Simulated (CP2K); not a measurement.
# Pair distribution of 75SiO₂–25Na₂O (mol %) glass

A 75SiO₂–25Na₂O (mol %) glass at 2.45 g/cm³. 72 atoms were melted at 4000 K with the pair potential of Pedone and co-workers (2006) and cooled to 300 K at 800 K/ps. After that cell and atoms were relaxed with PBE in CP2K. g(r) compares the number of pairs at each distance with that of a uniform spread of atoms; distances are smeared by 0.05 Å.

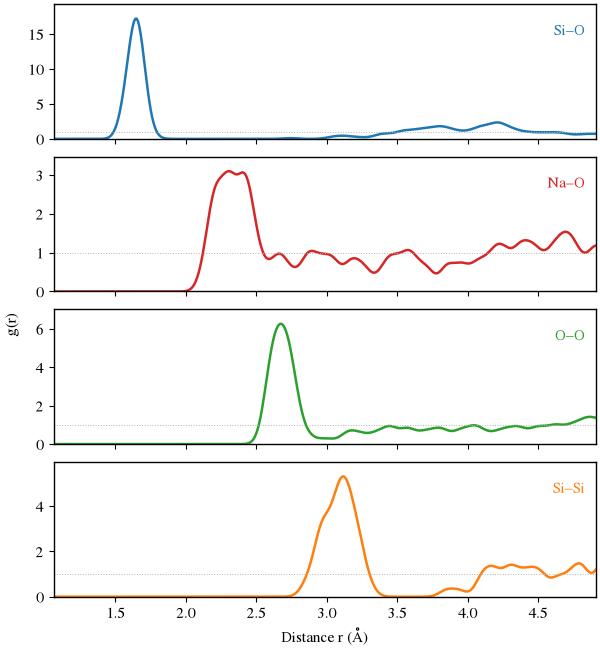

The Si–O bonds average 1.65 Å, with a spread of 0.04 Å, and no Si–O pair lies between 1.76 and 2.74 Å, so neighbours can be counted without a choice of cutoff: every Si atom has four. The first O–O peak is at 2.67 Å, 1.62 times the bond length; in a regular tetrahedron the edge is 1.63 times the distance from the centre to a corner. g(r) of Na–O peaks at 2.3 Å. The first shell has no sharp end: counted to 3.3 Å, a Na atom has 6.2 O neighbours on average, and 0.1 Å less or more makes that 5.8 or 6.4. Beyond 4.9 Å, half the width of the box, the cell's own copies would show.

Values given without a source come from calculations.

Cost of the run (CP2K, relaxation, PBE, Na2Si3O7, 72 atoms, k-mesh 1×1×1, basis DZVP-MOLOPT-SR-GTH): 22 min of wall time on 8 MPI ranks of Intel Xeon at 2.70GHz, shared host.
